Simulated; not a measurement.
# B₂ClH₃ with the probe Ag+: a probe moved round a molecule

How does the energy of B₂ClH₃ (SMILES BBCl) with the probe Ag+ change over two coordinates at once? A grid of runs gives the map.

Computed with an electronic-structure code. Level: RKS PBE0-D4/def2-TZVP.

### 1 Where the work starts

6 atoms, charge 0, spin multiplicity 1.

Atoms are counted from 1 here; the program's logs count them from 0.

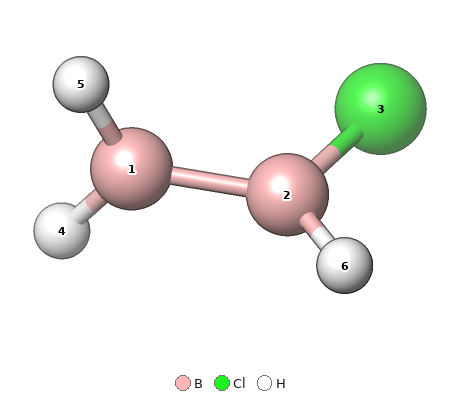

As it starts; boron pink, chlorine green, hydrogen white; atoms are numbered from 1 in the order of the file.

Geometry (Å):

```xyz
6

B    -0.3048    0.0563   -0.8199
B     0.4068   -0.1962    0.6625
Cl   -0.2280    0.7735    2.0003
H     0.1007    0.9062   -1.5955
H    -1.2850   -0.5734   -1.1814
H     1.3104   -0.9664    0.9339
```

This geometry comes from a loose relaxation at PBE in a small basis, which is not shown.

### 2 Relaxing the molecule

The input, input.yaml:

```yaml
crystal:
  periodic: [false, false, false]
  atoms:
    - { symbol: B, position_ang: [-0.304799, 0.056313, -0.819902] }
    - { symbol: B, position_ang: [0.406759, -0.196226, 0.662485] }
    - { symbol: Cl, position_ang: [-0.228004, 0.773522, 2.000347] }
    - { symbol: H, position_ang: [0.1007, 0.906176, -1.595497] }
    - { symbol: H, position_ang: [-1.285032, -0.573416, -1.181355] }
    - { symbol: H, position_ang: [1.310386, -0.966369, 0.933922] }
basis:
  gaussian: { orbitals: def2-TZVP }
hamiltonian:
  xc: pbe0
  dispersion: d4
output:
  forces: true
relax:
  f_tol: 0.003
  max_steps: 120
```

Command:

```
$ dft run input.yaml --threads 1 --pin off --max-ram 2560MiB --backend cpu --events-out ev --progress --plain --runs-dir out
```

Output (excerpt; [...] marks lines left out):

```text
Warning: RAYON_NUM_THREADS=1 ignored (pool sized by the plan → 1); use --threads N
[...]
Functional definition: PBE0
[...]
738 factors; their error is unknown
[...]
mean field -13918.20420460 eV, -511.4845704213 hartree, gradient 1.7e-5 eV, S^2 0.000000; 0 other end points of the search recorded, 0 dependent functions left out
[...]
reference -13918.20423499 eV, -511.4845715383 hartree; 15, 15 occupied and 102, 102 virtual orbitals, 738 factors
relax step   1: F+E_penalty+E_count = -13918.27626842 eV  Δ(F+E_penalty+E_count) = +0.000e0 eV  max|allowed force component| = 3.935e-1 eV/Å  Δτ_max = 0.0000 Å  (25 SCF iters, accepted)
[...]
relax step   3: F+E_penalty+E_count = -13918.29716876 eV  Δ(F+E_penalty+E_count) = -1.898e-3 eV  max|allowed force component| = 6.462e-2 eV/Å  Δτ_max = 0.0110 Å  (32 SCF iters, accepted)
[...]
relax step   5: F+E_penalty+E_count = -13918.29766293 eV  Δ(F+E_penalty+E_count) = -1.243e-4 eV  max|allowed force component| = 1.810e-2 eV/Å  Δτ_max = 0.0027 Å  (32 SCF iters, accepted)
[...]
relax step   7: F+E_penalty+E_count = -13918.29780937 eV  Δ(F+E_penalty+E_count) = -8.722e-5 eV  max|allowed force component| = 1.019e-2 eV/Å  Δτ_max = 0.0065 Å  (32 SCF iters, accepted)
[...]
relax step   8: F+E_penalty+E_count = -13918.29784367 eV  Δ(F+E_penalty+E_count) = -3.430e-5 eV  max|allowed force component| = 7.950e-3 eV/Å  Δτ_max = 0.0047 Å  (31 SCF iters, accepted)
[...]
relax step   9: F+E_penalty+E_count = -13918.29784991 eV  Δ(F+E_penalty+E_count) = -6.238e-6 eV  max|allowed force component| = 2.483e-3 eV/Å  Δτ_max = 0.0014 Å  (22 SCF iters, accepted)
738 factors; their error is unknown
mean field -13918.22572161 eV, -511.4853611568 hartree, gradient 1.1e-5 eV, S^2 0.000000; 1 other end points of the search recorded, 0 dependent functions left out
[...]
reference -13918.22575188 eV, -511.4853622693 hartree; 15, 15 occupied and 102, 102 virtual orbitals, 738 factors
Total energy: -13918.29788018 eV, -511.4880129355 hartree
Atom 0 at    -0.307284     0.058726    -0.819059 Å, force    -0.000711     0.000176     0.000926 eV/Å
Atom 1 at     0.390435    -0.180887     0.661036 Å, force     0.001148    -0.000830    -0.002483 eV/Å
Atom 2 at    -0.210504     0.760368     2.012267 Å, force    -0.000411     0.000338     0.000643 eV/Å
Atom 3 at     0.107774     0.882456    -1.583907 Å, force    -0.000106    -0.000947     0.000706 eV/Å
Atom 4 at    -1.258791    -0.576290    -1.175731 Å, force     0.001168     0.000538     0.000249 eV/Å
Atom 5 at     1.278380    -0.944373     0.905394 Å, force    -0.001088     0.000725    -0.000041 eV/Å
Dipole moment:     0.043671    -0.078574    -0.134512 e Å
```

Run time: 26 s. Hardware: 1 thread of Arm Neoverse V2, shared host; peak memory 0.18 GiB.

Relaxation path:

| step | energy from step 1 (eV) | largest force component (eV/Å) |
| --- | --- | --- |
| 1 | 0.0000 | 0.3935 |
| 2 | -0.0190 | 0.1361 |
| 3 | -0.0209 | 0.0646 |
| 4 | -0.0213 | 0.0470 |
| 5 | -0.0214 | 0.0181 |
| 6 | -0.0215 | 0.0148 |
| 7 | -0.0215 | 0.0102 |
| 8 | -0.0216 | 0.0080 |
| 9 | -0.0216 | 0.0025 |

Close pairs (by a distance rule), those that changed most:

| bond | before (Å) | after (Å) | change (Å) |
| --- | --- | --- | --- |
| B1–H4 | 1.220 | 1.198 | -0.022 |
| B2–H6 | 1.218 | 1.196 | -0.022 |
| B1–H5 | 1.220 | 1.198 | -0.022 |
| B2–Cl3 | 1.770 | 1.753 | -0.017 |
| B1–B2 | 1.664 | 1.654 | -0.010 |

### 3 The part Ag+ alone, at the geometry typed

The input, input.yaml:

```yaml
crystal:
  periodic: [false, false, false]
  atoms:
    - { symbol: Ag, position_ang: [0.0, 0.0, 0.0] }
total_charge: 1
basis:
  gaussian: { orbitals: def2-TZVP }
hamiltonian:
  xc: pbe0
```

Command:

```
$ dft run input.yaml --threads 1 --pin off --max-ram 2560MiB --backend cpu --events-out ev --progress --plain --runs-dir out
```

Output:

```text
Warning: RAYON_NUM_THREADS=1 ignored (pool sized by the plan → 1); use --threads N
Engine: dft, aarch64-unknown-linux-gnu
[... 1 set-up line as earlier in the session ...]
  parameter a = 0.25
  parameter kappa = 0.804
  parameter beta = 0.06672455060314922
  exchange = (1 - a)*pbe_x(kappa = kappa, mu = beta*pi^2/3) + a*exact_x
  correlation = pbe_c(beta = beta)
386 factors; their error is unknown
mean field evaluation 1: about -3981.8475 eV, gradient 8.7e1 eV
mean field evaluation 2: about -3972.2690 eV, gradient 1.3e2 eV
mean field evaluation 4: about -3991.4593 eV, gradient 4.8e-1 eV
mean field evaluation 8: about -3991.4877 eV, gradient 6.9e-5 eV
mean field -3991.48768889 eV, -146.6844670392 hartree, gradient 6.9e-5 eV, S^2 0.000000; 0 other end points of the search recorded, 0 dependent functions left out
reference -3991.48769817 eV, -146.6844673804 hartree; 9, 9 occupied and 31, 31 virtual orbitals, 386 factors
Total energy: -3991.48769817 eV, -146.6844673804 hartree
```

It took 0.42 s on 1 thread of Arm Neoverse V2, shared host; peak memory 0.073 GiB.

### 4 Setting up the map

The probe is moved over the molecule's main plane (x and y are the axes of that plane, centred on the molecule).

- x of the probe's Ag atom: 15 values from −5.18 to 5.18 Å
- y of the probe's Ag atom: 15 values from −5.18 to 5.18 Å

Nothing else is relaxed (molecule and probe rigid). Energies count from molecule and probe far apart, each relaxed in its own basis (no counterpoise correction). Points are written as (first, second).

The probe Ag+ moves over a plane: the molecule's main plane. The molecule is turned into the frame of its main axes, as the inputs below show.

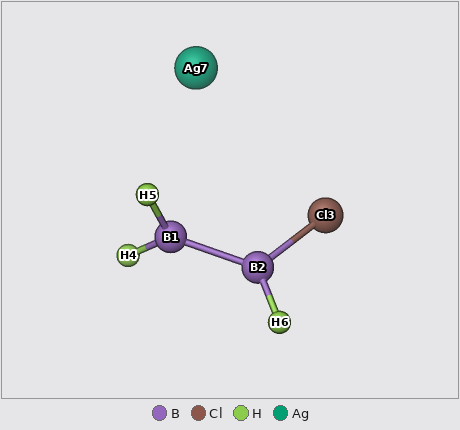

The geometry at (0.00 Å, 3.70 Å).

Of the runs on the grid, 2 are shown in the steps below; the others differ only in the two coordinates.

### 5 The run at (0.00 Å, 3.70 Å)

The input, input.yaml:

```yaml
crystal:
  periodic: [false, false, false]
  atoms:
    - { symbol: B, position_ang: [-1.437279, 0.305707, 0.0] }
    - { symbol: B, position_ang: [-0.043897, -0.585019, 0.0] }
    - { symbol: Cl, position_ang: [1.481176, 0.279311, 0.0] }
    - { symbol: H, position_ang: [-1.96439, 0.648531, -1.020011] }
    - { symbol: H, position_ang: [-1.964425, 0.648257, 1.020099] }
    - { symbol: H, position_ang: [0.028257, -1.779114, -0.00014] }
    - { symbol: Ag, position_ang: [0.0, 3.7, 0.0] }
total_charge: 1
basis:
  gaussian: { orbitals: def2-TZVP }
hamiltonian:
  xc: pbe0
  dispersion: d4
output:
  forces: true
```

Command:

```
$ dft run input.yaml --threads 1 --pin off --max-ram 2560MiB --backend cpu --events-out ev --progress --plain --runs-dir out
```

Output (excerpt; [...] marks lines left out):

```text
Warning: RAYON_NUM_THREADS=1 ignored (pool sized by the plan → 1); use --threads N
[...]
[... 1 set-up line as earlier in the session ...]
[...]
1124 factors; their error is unknown
[...]
mean field -17910.03978079 eV, -658.1818220830 hartree, gradient 1.1e-5 eV, S^2 0.000000; 0 other end points of the search recorded, 0 dependent functions left out
[...]
reference -17910.03981950 eV, -658.1818235056 hartree; 24, 24 occupied and 133, 133 virtual orbitals, 1124 factors
Total energy: -17910.16609299 eV, -658.1864639710 hartree
Atom 0 at    -1.437279     0.305707     0.000000 Å, force    -0.155772    -0.297417     0.000581 eV/Å
Atom 1 at    -0.043897    -0.585019     0.000000 Å, force    -0.215722    -0.337232    -0.000679 eV/Å
Atom 2 at     1.481176     0.279311     0.000000 Å, force    -0.071080     0.565613     0.000159 eV/Å
Atom 3 at    -1.964390     0.648531    -1.020011 Å, force     0.135320     0.148722    -0.083704 eV/Å
Atom 4 at    -1.964425     0.648257     1.020099 Å, force     0.135269     0.148724     0.083438 eV/Å
Atom 5 at     0.028257    -1.779114    -0.000140 Å, force     0.031235     0.128616     0.000217 eV/Å
Atom 6 at     0.000000     3.700000     0.000000 Å, force     0.140750    -0.357026    -0.000011 eV/Å
Dipole moment:    -0.312593     0.784305     0.000007 e Å
```

Wall time 6.9 s (1 thread of Arm Neoverse V2, shared host); peak memory 0.32 GiB.

That is −0.38 eV from the zero.

### 6 The run at (3.70 Å, −0.74 Å)

Changes to input.yaml since step 5:

```diff
@@ -9,3 +9,3 @@
     - { symbol: H, position_ang: [0.028257, -1.779114, -0.00014] }
-    - { symbol: Ag, position_ang: [0.0, 3.7, 0.0] }
+    - { symbol: Ag, position_ang: [3.7, -0.74, 0.0] }
 total_charge: 1
```

Command:

```
$ dft run input.yaml --threads 1 --pin off --max-ram 2560MiB --backend cpu --events-out ev --progress --plain --runs-dir out
```

Output (excerpt; [...] marks lines left out):

```text
Warning: RAYON_NUM_THREADS=1 ignored (pool sized by the plan → 1); use --threads N
[...]
[... 1 set-up line as earlier in the session ...]
[...]
1124 factors; their error is unknown
[...]
mean field -17910.77389559 eV, -658.2088003043 hartree, gradient 1.9e-5 eV, S^2 0.000000; 0 other end points of the search recorded, 0 dependent functions left out
[...]
reference -17910.77393221 eV, -658.2088016500 hartree; 24, 24 occupied and 133, 133 virtual orbitals, 1124 factors
Total energy: -17910.88778231 eV, -658.2129855641 hartree
Atom 0 at    -1.437279     0.305707     0.000000 Å, force    -0.122890     0.232228     0.000521 eV/Å
Atom 1 at    -0.043897    -0.585019     0.000000 Å, force    -0.724698    -0.778080    -0.000629 eV/Å
Atom 2 at     1.481176     0.279311     0.000000 Å, force     0.580122     0.768308     0.000145 eV/Å
Atom 3 at    -1.964390     0.648531    -1.020011 Å, force     0.075106    -0.097372     0.028251 eV/Å
Atom 4 at    -1.964425     0.648257     1.020099 Å, force     0.075080    -0.097305    -0.028499 eV/Å
Atom 5 at     0.028257    -1.779114    -0.000140 Å, force     0.011501     0.155500     0.000213 eV/Å
Atom 6 at     3.700000    -0.740000     0.000000 Å, force     0.105779    -0.183278    -0.000002 eV/Å
Dipole moment:     0.178619    -0.220146     0.000009 e Å
```

Run time: 7 s. Hardware: 1 thread of Arm Neoverse V2, shared host; peak memory 0.32 GiB.

Energy on the map's scale: −1.10 eV.

### 7 All points together

179 points were computed, and 46 have no value (skipped by design, atoms too close, or no result). Energies in eV, from molecule and probe far apart, each relaxed in its own basis (no counterpoise correction):

```
y of the probe's Ag atom (Å) ↓, x of the probe's Ag atom (Å) →  −5.18  −4.44  −3.70  −2.96  −2.22  −1.48  −0.74   0.00   0.74   1.48   2.22   2.96   3.70   4.44   5.18
                                                          5.18  −0.03  −0.04  −0.05  −0.06  −0.07  −0.07  −0.08  −0.09  −0.11  −0.12  −0.12  −0.10  −0.08  −0.07  −0.06
                                                          4.44  −0.05  −0.07  −0.10  −0.13  −0.14  −0.15  −0.16  −0.19  −0.23  −0.24  −0.22  −0.18  −0.13  −0.10  −0.08
                                                          3.70  −0.08  −0.14  −0.21  −0.29  −0.33  −0.31  −0.31  −0.38  −0.49  −0.53  −0.46  −0.34  −0.22  −0.14  −0.10
                                                          2.96  −0.13  −0.25  −0.44  −0.64  −0.71  −0.63  −0.58  −0.72  −0.93  −0.99  −0.87  −0.62  −0.37  −0.22  −0.13
                                                          2.22  −0.20  −0.42  −0.79  −1.04  −0.63  −0.11  −0.48  −0.85  −0.26      –  −0.25  −0.80  −0.58  −0.32  −0.19
                                                          1.48  −0.25  −0.59  −1.05   0.10      –      –      –      –      –      –      –      –  −0.73  −0.47  −0.26
                                                          0.74  −0.26  −0.63  −0.96      –      –      –      –      –      –      –      –      –  −0.67  −0.64  −0.33
                                                          0.00  −0.21  −0.51  −0.76      –      –      –      –      –      –      –      –      –  −0.79  −0.75  −0.38
                                                         −0.74  −0.12  −0.28  −0.50   0.42      –      –      –      –      –      –      –      –  −1.10  −0.73  −0.37
                                                         −1.48  −0.03  −0.10  −0.20  −0.31   0.00      –      –      –      –      –      –  −1.01  −0.99  −0.57  −0.31
                                                         −2.22   0.01  −0.01  −0.05  −0.20  −0.54  −0.26      –      –      –  −0.11  −1.00  −0.89  −0.62  −0.38  −0.22
                                                         −2.96   0.03   0.03   0.00  −0.10  −0.37  −0.71   0.11      –      –  −0.85  −0.67  −0.47  −0.33  −0.23  −0.15
                                                         −3.70   0.04   0.03   0.01  −0.05  −0.20  −0.46  −0.70  −0.77  −0.75  −0.58  −0.37  −0.24  −0.18  −0.13  −0.10
                                                         −4.44   0.03   0.03   0.02  −0.01  −0.09  −0.21  −0.33  −0.40  −0.37  −0.28  −0.19  −0.13  −0.10  −0.08  −0.07
                                                         −5.18   0.03   0.03   0.02   0.01  −0.03  −0.08  −0.13  −0.16  −0.15  −0.13  −0.10  −0.08  −0.06  −0.05  −0.05
```

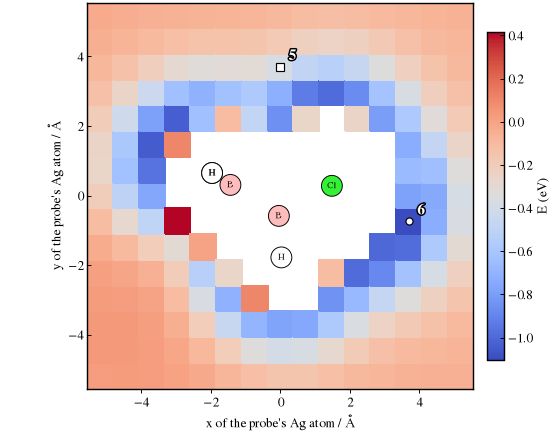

The map; numbers mark the steps of this session that print a point's run. Drawn: one coloured cell a grid point, labelled circles for the molecule's atoms, projected on the plane, blanks where no value was computed.

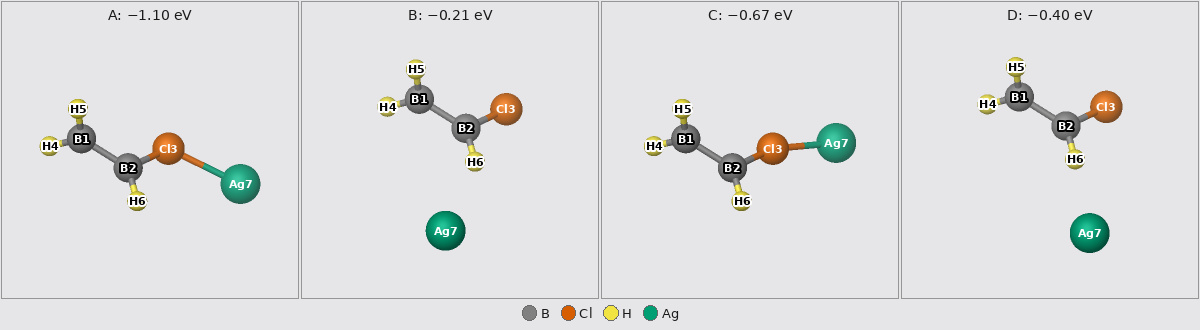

Structures on the grid, at one scale: A at (3.70 Å, −0.74 Å); B at (−1.48 Å, −4.44 Å); C at (3.70 Å, 0.74 Å); D at (0.00 Å, −4.44 Å).

On the same grid, charge on the probe (e):

| y of the probe's Ag atom (Å) ↓, x of the probe's Ag atom (Å) → | −5.18 | −4.44 | −3.70 | −2.96 | −2.22 | −1.48 | −0.74 | 0.00 | 0.74 | 1.48 | 2.22 | 2.96 | 3.70 | 4.44 | 5.18 |
| --- | --- | --- | --- | --- | --- | --- | --- | --- | --- | --- | --- | --- | --- | --- | --- |
| 5.18 | 0.95 | 0.95 | 0.95 | 0.96 | 0.96 | 0.96 | 0.96 | 0.96 | 0.95 | 0.95 | 0.96 | 0.96 | 0.96 | 0.96 | 0.95 |
| 4.44 | 0.95 | 0.95 | 0.95 | 0.95 | 0.94 | 0.94 | 0.94 | 0.93 | 0.93 | 0.93 | 0.94 | 0.95 | 0.96 | 0.97 | 0.96 |
| 3.70 | 0.95 | 0.95 | 0.93 | 0.92 | 0.90 | 0.90 | 0.90 | 0.89 | 0.88 | 0.87 | 0.89 | 0.93 | 0.95 | 0.97 | 0.98 |
| 2.96 | 0.94 | 0.93 | 0.89 | 0.83 | 0.78 | 0.79 | 0.81 | 0.79 | 0.76 | 0.75 | 0.79 | 0.86 | 0.94 | 0.97 | 0.99 |
| 2.22 | 0.94 | 0.89 | 0.79 | 0.67 | 0.71 | 0.82 | 0.76 | 0.66 | 0.71 | – | 0.75 | 0.76 | 0.88 | 0.96 | 0.98 |
| 1.48 | 0.92 | 0.85 | 0.67 | 0.74 | – | – | – | – | – | – | – | – | 0.78 | 0.91 | 0.95 |
| 0.74 | 0.92 | 0.82 | 0.66 | – | – | – | – | – | – | – | – | – | 0.73 | 0.86 | 0.93 |
| 0.00 | 0.92 | 0.84 | 0.72 | – | – | – | – | – | – | – | – | – | 0.73 | 0.83 | 0.92 |
| −0.74 | 0.94 | 0.89 | 0.80 | 0.92 | – | – | – | – | – | – | – | – | 0.72 | 0.84 | 0.91 |
| −1.48 | 0.95 | 0.94 | 0.90 | 0.83 | 0.84 | – | – | – | – | – | – | 0.70 | 0.78 | 0.88 | 0.93 |
| −2.22 | 0.96 | 0.96 | 0.96 | 0.91 | 0.79 | 0.70 | – | – | – | 0.62 | 0.69 | 0.81 | 0.87 | 0.92 | 0.94 |
| −2.96 | 0.96 | 0.97 | 0.97 | 0.94 | 0.87 | 0.73 | 0.67 | – | – | 0.72 | 0.86 | 0.92 | 0.94 | 0.95 | 0.96 |
| −3.70 | 0.96 | 0.97 | 0.97 | 0.95 | 0.92 | 0.85 | 0.78 | 0.75 | 0.78 | 0.86 | 0.94 | 0.97 | 0.98 | 0.97 | 0.97 |
| −4.44 | 0.95 | 0.96 | 0.96 | 0.96 | 0.94 | 0.92 | 0.89 | 0.88 | 0.89 | 0.92 | 0.96 | 0.98 | 0.99 | 0.98 | 0.96 |
| −5.18 | 0.94 | 0.95 | 0.96 | 0.96 | 0.95 | 0.94 | 0.93 | 0.93 | 0.94 | 0.95 | 0.96 | 0.97 | 0.98 | 0.97 | 0.95 |

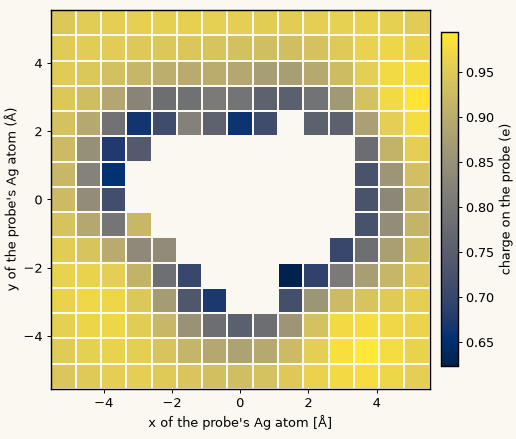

The charge on the probe over the grid. In the figure: one coloured cell a grid point, blanks where no value was computed.

On the same grid, largest force on an atom (eV/Å):

```tsv
y of the probe's Ag atom (Å) ↓, x of the probe's Ag atom (Å) →	−5.18	−4.44	−3.70	−2.96	−2.22	−1.48	−0.74	0.00	0.74	1.48	2.22	2.96	3.70	4.44	5.18
5.18	0.3	0.3	0.3	0.3	0.2	0.2	0.2	0.2	0.2	0.2	0.3	0.3	0.2	0.2	0.1
4.44	0.3	0.4	0.4	0.4	0.4	0.3	0.2	0.3	0.4	0.4	0.4	0.4	0.4	0.3	0.2
3.70	0.4	0.5	0.5	0.6	0.5	0.5	0.4	0.6	0.7	0.8	0.8	0.7	0.6	0.5	0.4
2.96	0.5	0.6	0.7	0.8	0.7	0.7	0.7	1.0	1.0	1.1	1.2	1.2	1.0	0.7	0.5
2.22	0.6	0.8	0.9	0.9	2.4	4.1	2.1	1.4	5.1	–	4.7	1.5	1.4	1.0	0.6
1.48	0.7	0.9	1.0	6.9	–	–	–	–	–	–	–	–	1.4	1.2	0.7
0.74	0.8	1.0	1.1	–	–	–	–	–	–	–	–	–	1.5	1.3	0.8
0.00	0.8	1.0	1.2	–	–	–	–	–	–	–	–	–	1.9	1.2	0.7
−0.74	0.7	0.9	1.0	5.1	–	–	–	–	–	–	–	–	1.1	1.1	0.6
−1.48	0.6	0.7	0.8	1.1	3.3	–	–	–	–	–	–	1.3	1.1	0.9	0.5
−2.22	0.5	0.6	0.6	0.7	0.9	3.4	–	–	–	4.9	0.8	1.1	0.9	0.6	0.4
−2.96	0.4	0.5	0.6	0.7	1.1	1.9	5.7	–	–	1.5	0.7	0.6	0.6	0.4	0.3
−3.70	0.4	0.4	0.5	0.7	1.0	1.5	2.0	2.1	1.9	1.3	0.6	0.3	0.3	0.2	0.2
−4.44	0.4	0.4	0.5	0.6	0.8	1.0	1.2	1.3	1.2	0.9	0.5	0.2	0.2	0.1	0.1
−5.18	0.4	0.4	0.4	0.5	0.6	0.7	0.8	0.8	0.7	0.5	0.4	0.2	0.1	0.1	0.1
```

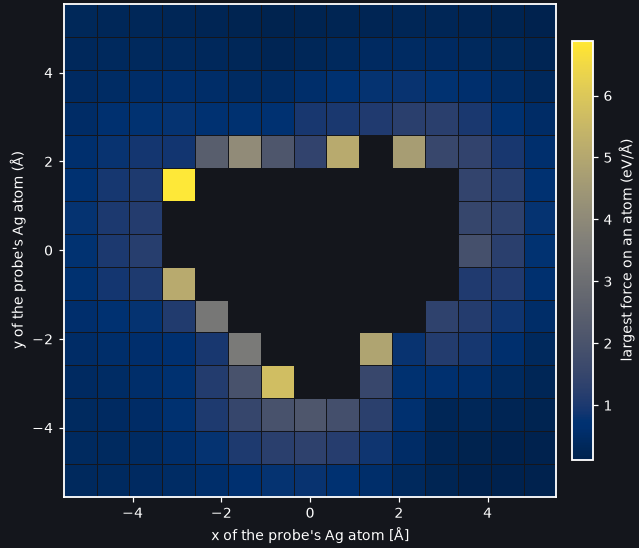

The largest force on an atom over the grid. Drawn: one coloured cell a grid point, blanks where no value was computed.

### 8 Summary of results

| quantity | value |
| --- | --- |
| lowest point | (3.70 Å, −0.74 Å) [nearest 1 Cl at 2.44 Å], −1.10 eV |
| highest computed point (blank points may lie higher) | (−2.96 Å, −0.74 Å), 1.52 eV above the lowest |
| charge on the probe (e) | 0.62 at (1.48 Å, −2.22 Å) to 0.99 at (3.70 Å, −4.44 Å); 0.72 at the lowest point |
| largest force on an atom (eV/Å) | 0.1 at (4.44 Å, −5.18 Å) to 6.9 at (−2.96 Å, 1.48 Å); 1.1 at the lowest point |
| time for the whole task | 22 min on 1 thread, shared host |

What this shows: The lowest computed point is at (3.70 Å, −0.74 Å) [nearest 1 Cl at 2.44 Å], −1.10 eV from molecule and probe far apart, each relaxed in its own basis (no counterpoise correction). The grid is coarse, so the lowest point of the scanned range may lie between grid points; coordinates that were held can hide deeper minima. The highest computed point, (−2.96 Å, −0.74 Å) [nearest 1 B at 1.85 Å], lies 1.52 eV above the lowest. Between some neighbouring points the energy changes steeply, from close contacts of the rigid frames or a change of state; the map doesn't tell which. No counterpoise correction was made, so wells between separate parts tend to come out somewhat too deep.
